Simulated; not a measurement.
C

```
C
1.0
     3.57169    0.00000    0.00000
     0.00000    3.57169    0.00000
     0.00000    0.00000    3.57169
C
8
Direct
  0.00000 0.00000 0.00000
  0.00000 0.50000 0.50000
  0.50000 0.00000 0.50000
  0.50000 0.50000 0.00000
  0.25000 0.25000 0.25000
  0.25000 0.75000 0.75000
  0.75000 0.25000 0.75000
  0.75000 0.75000 0.25000
```

Space group Fd-3m; a generated structure, not necessarily the stable one; PAW files of the earlier set (soft_1).

Level of theory: DFT PBE, scalar-relativistic, plane waves, PAW.

Core electrons are frozen (PAW), and the valence fields are smoothed inside the atomic spheres.

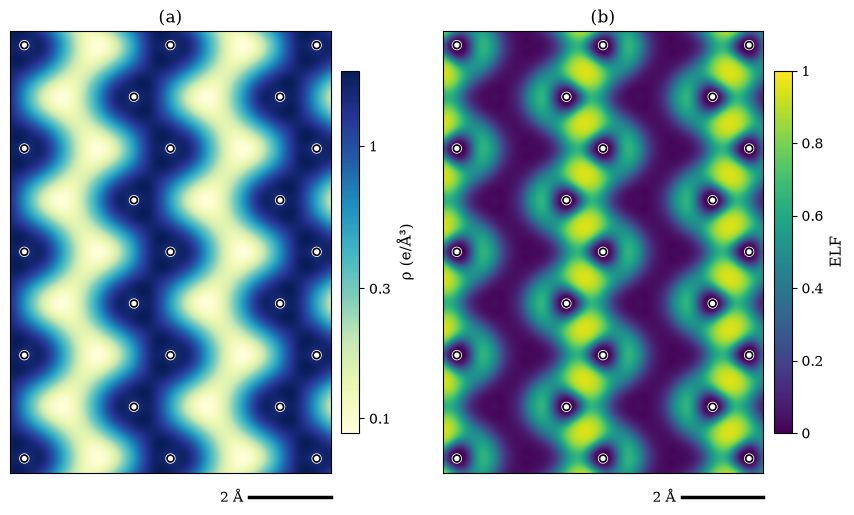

Figure 1. (a) valence pseudo-density; (b) ELF on the (110) plane of the conventional cell. Circles mark the nuclei in the plane (C).

Read the bonding off the picture.

Answer.
- The plane passes through C nuclei.
- C–C (1.55 Å): ρ at the midpoint is about 1.6 e/Å³; the ELF peaks at about 0.95 between the atoms, as expected for a shared electron pair.
- Between the atoms the lowest density in this plane is 0.09 e/Å³.

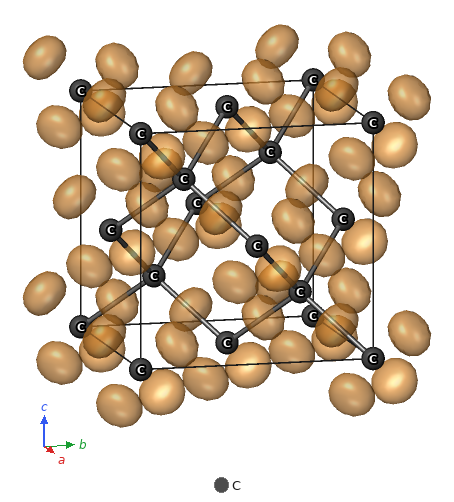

Figure 2. Isosurface of the ELF at 0.85 (orange), seen slightly off an axis. Core shells and regions of very low density are left out. Sticks mark near contacts.

What do the ELF domains correspond to?

Answer. At this value the surface marks out 16 regions between bonded C–C atoms (shared pairs), counted in one cell of 8 atoms. Regions shared between cells count once.

Does the calculation make it a metal, or give it a gap?

Answer. It is gapped, with a Kohn–Sham gap of 4.2 eV on the k-point mesh, an upper bound to the gap of this method.

Time and hardware: the PBE cell relaxation behind this (8 atoms in its input) took 5.3 s of wall time on 8 threads of Intel Xeon Platinum 8259CL (Skylake/Cascade Lake), with a peak memory of 0.43 GiB. Launch command: `dft run input.yaml --threads 8 --pin off --max-ram 20480MiB --backend cpu --events-out ev --progress --plain --runs-dir out`. The host was shared with other jobs. The program was a development build.
